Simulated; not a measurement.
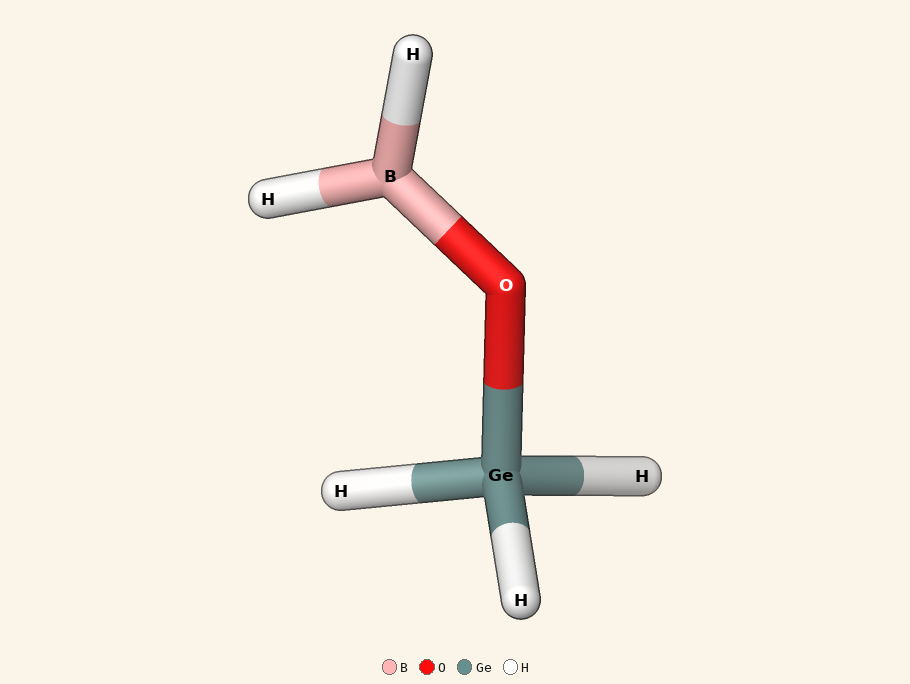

The geometry was computed by an optimisation with PBE0-D4/def2-TZVP. No frequency run is at hand to confirm it as a minimum. Properties computed with RKS PBE0-D4/def2-TZVPP.

Question: What is the HOMO energy (Kohn–Sham orbital)?

Answer: −8.15 eV.

Question: What is the LUMO energy (Kohn–Sham orbital)?

Answer: −0.32 eV.

Question: Give the dispersion correction at this level.

Answer: −9.5 kJ/mol.

Timing: the PBE0-D4/def2-TZVPP run behind this (8 atoms in its input) took 3.3 s (wall time) on 2 threads of Arm Neoverse V1. The host was shared with other jobs. The program was a development build.
